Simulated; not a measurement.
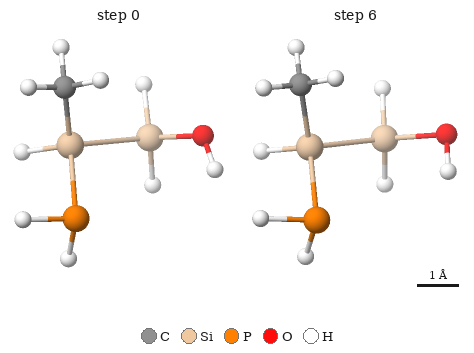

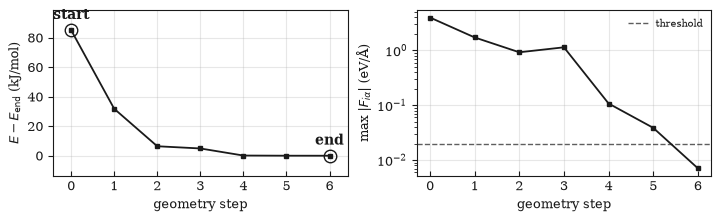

First and last geometry of a relaxation of CH₉OPSi₂, with the history of the run. Style: ball-and-stick. Shown from a free direction.

The run prepares the start of a later molecular dynamics calculation, from a guessed geometry.

Theory: RKS PBE-D4/STO-3G.

Input
```yaml
crystal:
  periodic: [false, false, false]
  atoms:
    - { symbol: C, position_ang: [-1.7075, 0.7537, -0.185] }
    - { symbol: Si, position_ang: [-0.3879, -0.4212, -0.4048] }
    - { symbol: P, position_ang: [-0.3865, -1.7719, 1.3584] }
    - { symbol: Si, position_ang: [1.7124, 0.7159, -0.5808] }
    - { symbol: O, position_ang: [1.9745, 1.5308, 0.8035] }
    - { symbol: H, position_ang: [-2.7229, 0.3095, -0.1039] }
    - { symbol: H, position_ang: [-1.5916, 1.4194, 0.6999] }
    - { symbol: H, position_ang: [-1.7842, 1.4886, -1.0645] }
    - { symbol: H, position_ang: [-0.619, -1.2574, -1.5542] }
    - { symbol: H, position_ang: [0.5087, -2.7575, 0.8568] }
    - { symbol: H, position_ang: [-1.5553, -2.4773, 1.1016] }
    - { symbol: H, position_ang: [2.7537, -0.2645, -0.7674] }
    - { symbol: H, position_ang: [1.5568, 1.6853, -1.7285] }
    - { symbol: H, position_ang: [2.2359, 1.0176, 1.5979] }
basis:
  gaussian: { orbitals: STO-3G }
hamiltonian:
  xc: pbe
  dispersion: d4
relax:
  f_tol: 0.02
  max_steps: 40
```

Launched with:
```bash
dft run input.yaml --threads 1 --pin off --max-ram 2048MiB --backend cpu --events-out ev --progress --plain --runs-dir out
```

**Did the run converge, and what did it change?**

It converged. Over 6 geometry steps the energy falls by 85.2 kJ/mol. Largest force component: 4 eV/Å at the start, 0.0071 eV/Å at the end. The atom that moves furthest after the best rigid fit is O5 (0.17 Å). By element the largest moves are O 0.17 Å, H 0.13 Å, P 0.11 Å, Si 0.08 Å, C 0.08 Å. Some distances before and after: Si2–Si4 2.395 → 2.277 Å, Si4–O5 1.628 → 1.742 Å, C1–Si2 1.780 → 1.890 Å, O5–H14 0.981 → 1.036 Å. Bond angles that change, for instance: Si4–O5–H14 118.0° → 102.3°, H12–Si4–H13 114.4° → 107.3°, Si2–Si4–O5 108.4° → 115.3°.

| step | E − E(0), kJ/mol | largest force component, eV/Å |
| --- | --- | --- |
| 0 | 0.00 | 3.9914 |
| 1 | -53.35 | 1.7289 |
| 2 | -78.77 | 0.9272 |
| 3 | -80.27 | 1.1426 |
| 4 | -85.07 | 0.1078 |
| 5 | -85.18 | 0.0388 |
| 6 | -85.20 | 0.0071 |

Limits of the set-up: STO-3G is a minimal basis, so the numbers are rough.

Timing: the PBE-D4/STO-3G relaxation behind this (14 atoms in its input) took 32 s of wall time on one thread of Intel Xeon Platinum 8259CL (Skylake/Cascade Lake), with a peak memory of 0.17 GiB. The host was shared with other jobs. The program was a development build.
